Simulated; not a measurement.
# Where the states of glassy 72B₂O₃-28MgO (mol %) lie

Glassy 72B₂O₃-28MgO (mol %). The cell has 104 atoms. It was melted and quenched with a classical force field, then relaxed with the functional used here. Computed with PBE (a plane-wave cutoff of 420 eV and the Γ point alone). The curves show what each element contributes.

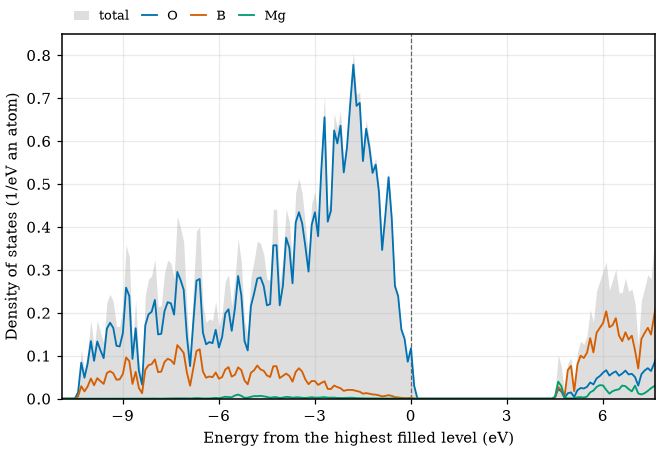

Filled and empty levels are 4.6 eV apart. Only the Γ point was run; other k-points may narrow this a little. The uppermost 1.5 eV of filled states are almost all O p. In the first eV above the gap, B p has the largest share (about 60 %). The coloured curves come from projections on atomic orbitals, which miss part of the empty states. Gaps from PBE are as a rule too small. This cell is one sample of the disorder; single levels at the edges of the gap, and with them its width, differ from sample to sample.

Cost of the run (SCF and DOS, PBE, Mg7B36O61, 104 atoms, k-mesh 1×1×1, cutoff 420 eV): 11 s of wall time on 4 threads of AMD EPYC 9R14 (Zen 4), shared host.
